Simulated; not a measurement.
Run report: CH$_{6}$Cl$_{2}$Si, geometry relaxation (part 2 of 2)

CH$_{6}$Cl$_{2}$Si; RKS PBE0-D4/def2-TZVP. The geometry is a transition state displaced along its imaginary mode. The reaction was set up to form Si1–H7 and C2–H6 and to break Si1–C2 and H6–H7 (atoms counted from 1 in the order of the input); sticks are drawn by distance alone.

Geometry of the input (Å):
```
Si -0.7381  0.5908  -0.3862
C  0.9648  -0.6601  0.4079
Cl -1.6699  -0.1887  -2.0555
Cl -1.2195  2.2253  0.7807
H  0.4133  1.2687  -1.1446
H  -0.1074  -0.6141  0.5402
H  -1.5322  -0.3175  0.5121
H  0.9799  -1.4917  1.1142
H  1.5627  0.1736  0.7993
H  1.3463  -0.9861  -0.5682
```

**Trajectory as extended XYZ, continued**
```
10
Properties=species:S:1:pos:R:3:forces:R:3 step=7 energy=-34049.13473
Si   -1.2798    0.9681   -0.6220   -0.1850   0.1516  -0.0947
C     1.3800   -1.0513    0.6766    0.0127  -0.2223   0.1895
Cl   -2.2924    0.6047   -2.3605    0.0420  -0.0055   0.0422
Cl   -1.8935    2.7522    0.1664    0.0350  -0.0521  -0.0100
H     0.1556    1.0522   -0.9198    0.0682   0.0429  -0.0475
H     0.3104   -1.1163    0.9072    0.2646   0.0327  -0.0729
H    -1.6019   -0.0987    0.3356   -0.0828  -0.0380   0.0450
H     1.9046   -1.8243    1.2480   -0.0468   0.1275  -0.1022
H     1.7684   -0.0713    0.9574   -0.0564  -0.0337   0.0053
H     1.5484   -1.2152   -0.3889   -0.0516  -0.0033   0.0453
10
Properties=species:S:1:pos:R:3:forces:R:3 step=8 energy=-34049.15675
Si   -1.3720    1.0515   -0.6776    0.1938  -0.1418   0.0786
C     1.4643   -1.1280    0.7282   -0.0118  -0.0349   0.0377
Cl   -2.3464    0.6451   -2.4136   -0.1263   0.0634  -0.1615
Cl   -1.9420    2.8193    0.1449   -0.1040   0.1950  -0.0125
H     0.0710    1.1354   -0.9781   -0.0338  -0.0269   0.0306
H     0.4157   -1.2550    1.0056    0.0790   0.0164  -0.0265
H    -1.7306   -0.0071    0.2789    0.0474  -0.0683   0.0503
H     2.0643   -1.8681    1.2621   -0.0231   0.0734  -0.0594
H     1.7964   -0.1236    0.9972   -0.0153  -0.0599   0.0077
H     1.5793   -1.2693   -0.3477   -0.0058  -0.0165   0.0550
10
Properties=species:S:1:pos:R:3:forces:R:3 step=9 energy=-34049.16735
Si   -1.4035    1.0732   -0.6914    0.0232  -0.0383   0.0291
C     1.4976   -1.1574    0.7481   -0.0014  -0.0026   0.0025
Cl   -2.3932    0.7128   -2.4392   -0.0004  -0.0002   0.0024
Cl   -1.9929    2.8632    0.0912   -0.0007  -0.0019  -0.0002
H     0.0427    1.1364   -0.9739   -0.0122   0.0196  -0.0148
H     0.4599   -1.3092    1.0447    0.0048  -0.0041   0.0027
H    -1.7433    0.0051    0.2703   -0.0189   0.0307  -0.0236
H     2.1280   -1.8811    1.2632    0.0056  -0.0009  -0.0001
H     1.8106   -0.1484    1.0159   -0.0001  -0.0020   0.0002
H     1.5939   -1.2944   -0.3288    0.0001  -0.0006   0.0018
10
Properties=species:S:1:pos:R:3:forces:R:3 step=10 energy=-34049.16814
Si   -1.4105    1.0832   -0.6987   -0.0114   0.0145  -0.0110
C     1.5074   -1.1696    0.7569   -0.0005  -0.0002   0.0002
Cl   -2.4039    0.7212   -2.4449    0.0031  -0.0002   0.0052
Cl   -2.0036    2.8719    0.0858    0.0020  -0.0053  -0.0010
H     0.0332    1.1580   -0.9908   -0.0062  -0.0060   0.0061
H     0.4764   -1.3384    1.0670    0.0012  -0.0039   0.0031
H    -1.7552    0.0175    0.2614    0.0086   0.0025  -0.0034
H     2.1564   -1.8843    1.2617    0.0038  -0.0014   0.0006
H     1.8082   -0.1565    1.0230   -0.0002   0.0007   0.0008
H     1.5916   -1.3028   -0.3214   -0.0005  -0.0007  -0.0008
10
Properties=species:S:1:pos:R:3:forces:R:3 step=11 energy=-34049.16850
Si   -1.4199    1.0962   -0.7083   -0.0005   0.0109  -0.0097
C     1.5162   -1.1822    0.7663    0.0034  -0.0157   0.0132
Cl   -2.4149    0.7328   -2.4531    0.0028   0.0009   0.0045
Cl   -2.0144    2.8836    0.0779    0.0017  -0.0046  -0.0019
H     0.0238    1.1727   -1.0017   -0.0103  -0.0045   0.0054
H     0.4943   -1.3750    1.0952    0.0301   0.0021  -0.0065
H    -1.7605    0.0296    0.2519    0.0067  -0.0010   0.0000
H     2.1917   -1.8841    1.2562   -0.0232   0.0202  -0.0135
H     1.8000   -0.1634    1.0300   -0.0059  -0.0066   0.0015
H     1.5836   -1.3099   -0.3142   -0.0048  -0.0017   0.0069
10
Properties=species:S:1:pos:R:3:forces:R:3 step=12 energy=-34049.16867
Si   -1.4235    1.1040   -0.7144   -0.0020   0.0090  -0.0071
C     1.5196   -1.1899    0.7722    0.0041  -0.0090   0.0070
Cl   -2.4193    0.7396   -2.4587    0.0032   0.0022   0.0073
Cl   -2.0188    2.8908    0.0729    0.0014  -0.0074  -0.0038
H     0.0197    1.1815   -1.0086   -0.0038  -0.0022   0.0023
H     0.5082   -1.4050    1.1185    0.0233   0.0027  -0.0060
H    -1.7609    0.0366    0.2459    0.0037  -0.0018   0.0010
H     2.2183   -1.8789    1.2477   -0.0214   0.0196  -0.0133
H     1.7865   -0.1659    1.0342   -0.0050  -0.0103   0.0020
H     1.5702   -1.3127   -0.3098   -0.0035  -0.0029   0.0107
10
Properties=species:S:1:pos:R:3:forces:R:3 step=13 energy=-34049.16878
Si   -1.4216    1.1071   -0.7173   -0.0028   0.0035  -0.0023
C     1.5178   -1.1928    0.7750   -0.0016  -0.0068   0.0059
Cl   -2.4185    0.7426   -2.4606    0.0010  -0.0003   0.0023
Cl   -2.0181    2.8931    0.0701    0.0007  -0.0027  -0.0003
H     0.0211    1.1853   -1.0121    0.0026   0.0003  -0.0006
H     0.5165   -1.4282    1.1369    0.0210   0.0047  -0.0073
H    -1.7563    0.0390    0.2432    0.0014  -0.0013   0.0009
H     2.2367   -1.8699    1.2370   -0.0170   0.0179  -0.0126
H     1.7693   -0.1646    1.0360   -0.0035  -0.0119   0.0019
H     1.5530   -1.3115   -0.3082   -0.0018  -0.0033   0.0121
10
Properties=species:S:1:pos:R:3:forces:R:3 step=14 energy=-34049.16886
Si   -1.4157    1.1073   -0.7185    0.0017   0.0005  -0.0004
C     1.5119   -1.1928    0.7759   -0.0087  -0.0100   0.0099
Cl   -2.4140    0.7416   -2.4605   -0.0017  -0.0010  -0.0002
Cl   -2.0135    2.8921    0.0702   -0.0016   0.0004   0.0013
H     0.0263    1.1882   -1.0153    0.0043   0.0008  -0.0016
H     0.5211   -1.4485    1.1535    0.0247   0.0078  -0.0106
H    -1.7464    0.0382    0.2423   -0.0002  -0.0009   0.0007
H     2.2507   -1.8575    1.2243   -0.0156   0.0181  -0.0130
H     1.7478   -0.1608    1.0362   -0.0023  -0.0120   0.0020
H     1.5316   -1.3079   -0.3080   -0.0007  -0.0037   0.0118
10
Properties=species:S:1:pos:R:3:forces:R:3 step=15 energy=-34049.16893
Si   -1.4060    1.1071   -0.7198   -0.0096  -0.0038   0.0041
C     1.5037   -1.1919    0.7765   -0.0112  -0.0164   0.0160
Cl   -2.4107    0.7385   -2.4574    0.0022  -0.0011  -0.0039
Cl   -2.0106    2.8881    0.0723    0.0034   0.0027   0.0012
H     0.0348    1.1934   -1.0212    0.0011   0.0037  -0.0027
H     0.5231   -1.4658    1.1679    0.0318   0.0106  -0.0142
H    -1.7302    0.0363    0.2413    0.0043  -0.0009   0.0006
H     2.2607   -1.8449    1.2120   -0.0197   0.0208  -0.0146
H     1.7257   -0.1567    1.0363   -0.0019  -0.0119   0.0020
H     1.5095   -1.3040   -0.3079   -0.0004  -0.0036   0.0115
10
Properties=species:S:1:pos:R:3:forces:R:3 step=16 energy=-34049.16894
Si   -1.3956    1.1071   -0.7216    0.0226  -0.0001  -0.0026
C     1.4918   -1.1915    0.7779   -0.0102  -0.0312   0.0286
Cl   -2.4054    0.7311   -2.4550   -0.0064   0.0023   0.0068
Cl   -2.0045    2.8833    0.0782   -0.0083  -0.0044  -0.0021
H     0.0421    1.2082   -1.0347   -0.0029  -0.0016   0.0010
H     0.5249   -1.4893    1.1877    0.0522   0.0173  -0.0231
H    -1.7002    0.0314    0.2408   -0.0050   0.0051  -0.0044
H     2.2727   -1.8284    1.1961   -0.0378   0.0325  -0.0217
H     1.6952   -0.1522    1.0374   -0.0033  -0.0164   0.0014
H     1.4790   -1.2997   -0.3069   -0.0009  -0.0036   0.0160
10
Properties=species:S:1:pos:R:3:forces:R:3 step=17 energy=-34049.16876 accepted=F
Si   -1.3842    1.1093   -0.7253    0.0173  -0.0050   0.0025
C     1.4817   -1.1940    0.7817    0.0057   0.0696  -0.0611
Cl   -2.4036    0.7290   -2.4521   -0.0027  -0.0004   0.0042
Cl   -2.0028    2.8798    0.0796   -0.0040  -0.0027   0.0004
H     0.0512    1.2207   -1.0468   -0.0090   0.0001   0.0004
H     0.5377   -1.5191    1.2110   -0.0884  -0.0231   0.0341
H    -1.6753    0.0301    0.2379   -0.0022   0.0097  -0.0089
H     2.2865   -1.8078    1.1764    0.0833  -0.0563   0.0346
H     1.6622   -0.1513    1.0394    0.0038   0.0244   0.0204
H     1.4465   -1.2967   -0.3020   -0.0036  -0.0163  -0.0266
10
Properties=species:S:1:pos:R:3:forces:R:3 step=19 energy=-34049.16917
Si   -1.3855    1.1133   -0.7283    0.0007  -0.0086   0.0068
C     1.4846   -1.1963    0.7832    0.0028   0.0092  -0.0084
Cl   -2.4107    0.7281   -2.4506    0.0006   0.0044   0.0011
Cl   -2.0099    2.8795    0.0817    0.0000  -0.0006  -0.0046
H     0.0482    1.2297   -1.0543   -0.0036   0.0031  -0.0017
H     0.5340   -1.5157    1.2087   -0.0097  -0.0024   0.0036
H    -1.6708    0.0329    0.2346    0.0024   0.0026  -0.0024
H     2.2859   -1.8159    1.1835    0.0079  -0.0056   0.0035
H     1.6700   -0.1541    1.0426   -0.0001   0.0013   0.0039
H     1.4541   -1.3014   -0.3011   -0.0010  -0.0035  -0.0017
10
Properties=species:S:1:pos:R:3:forces:R:3 step=20 energy=-34049.16920
Si   -1.3820    1.1153   -0.7308    0.0084   0.0015  -0.0021
C     1.4814   -1.1987    0.7858    0.0034   0.0113  -0.0103
Cl   -2.4134    0.7279   -2.4488   -0.0013  -0.0016   0.0034
Cl   -2.0126    2.8780    0.0822   -0.0018  -0.0028   0.0013
H     0.0489    1.2425   -1.0653   -0.0035  -0.0010   0.0010
H     0.5373   -1.5277    1.2184   -0.0114  -0.0033   0.0047
H    -1.6537    0.0320    0.2328   -0.0018   0.0047  -0.0042
H     2.2917   -1.8112    1.1787    0.0092  -0.0067   0.0042
H     1.6590   -0.1552    1.0453   -0.0001   0.0016   0.0042
H     1.4432   -1.3026   -0.2984   -0.0011  -0.0037  -0.0021
10
Properties=species:S:1:pos:R:3:forces:R:3 step=21 energy=-34049.16924
Si   -1.3764    1.1201   -0.7357    0.0066  -0.0005  -0.0002
C     1.4772   -1.2025    0.7898    0.0028   0.0031  -0.0031
Cl   -2.4185    0.7255   -2.4457    0.0008  -0.0013   0.0034
Cl   -2.0175    2.8753    0.0852    0.0001  -0.0033   0.0007
H     0.0508    1.2612   -1.0816   -0.0072  -0.0014   0.0020
H     0.5417   -1.5444    1.2319    0.0021   0.0008  -0.0010
H    -1.6304    0.0327    0.2283   -0.0002   0.0069  -0.0062
H     2.2999   -1.8056    1.1727   -0.0031   0.0019  -0.0011
H     1.6444   -0.1573    1.0495   -0.0008  -0.0028   0.0031
H     1.4287   -1.3050   -0.2943   -0.0009  -0.0033   0.0024
10
Properties=species:S:1:pos:R:3:forces:R:3 step=22 energy=-34049.16925
Si   -1.3748    1.1220   -0.7375    0.0034  -0.0024   0.0014
C     1.4763   -1.2039    0.7911    0.0015   0.0007  -0.0008
Cl   -2.4203    0.7245   -2.4448    0.0007   0.0000   0.0014
Cl   -2.0192    2.8745    0.0864    0.0005  -0.0016  -0.0003
H     0.0510    1.2672   -1.0869   -0.0055  -0.0007   0.0015
H     0.5433   -1.5493    1.2358    0.0036   0.0011  -0.0015
H    -1.6238    0.0335    0.2264    0.0010   0.0048  -0.0041
H     2.3023   -1.8042    1.1712   -0.0039   0.0023  -0.0013
H     1.6405   -0.1582    1.0511   -0.0006  -0.0022   0.0018
H     1.4248   -1.3061   -0.2929   -0.0006  -0.0020   0.0020
10
Properties=species:S:1:pos:R:3:forces:R:3 step=23 energy=-34049.16926
Si   -1.3738    1.1232   -0.7389    0.0008  -0.0007   0.0010
C     1.4756   -1.2048    0.7920    0.0001   0.0002  -0.0001
Cl   -2.4218    0.7241   -2.4442    0.0004   0.0000   0.0002
Cl   -2.0204    2.8740    0.0871    0.0000   0.0002  -0.0001
H     0.0509    1.2714   -1.0905   -0.0013  -0.0002  -0.0001
H     0.5447   -1.5529    1.2387    0.0009   0.0002  -0.0003
H    -1.6187    0.0341    0.2251    0.0001   0.0007  -0.0010
H     2.3040   -1.8030    1.1701   -0.0008   0.0004  -0.0002
H     1.6376   -0.1589    1.0524   -0.0002  -0.0004   0.0003
H     1.4219   -1.3070   -0.2918   -0.0001  -0.0003   0.0004
```

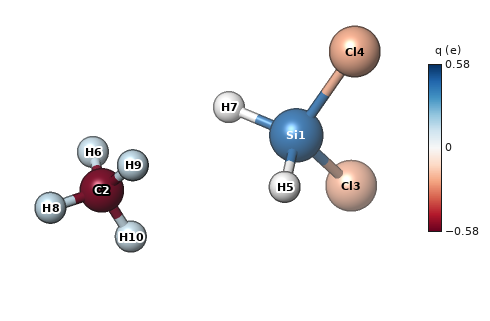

**Figure 1.** Mulliken charges, as the colour of each atom (ball-and-stick view, seen at a tilt; atoms are numbered from 1 in the order of the input). By element: Si +0.44, C −0.55, Cl −0.22 and H 0.00 to +0.14 e.

Run time: the PBE0-D4/def2-TZVP run behind this (10 atoms in its input) took 23 s of wall time on 4 threads of AMD EPYC 9R45. Command: `dft run in.yaml --threads 4 --pin off --events-out ev --progress --plain --max-ram 9574MiB`. The host was shared with other jobs. The program was a development build.
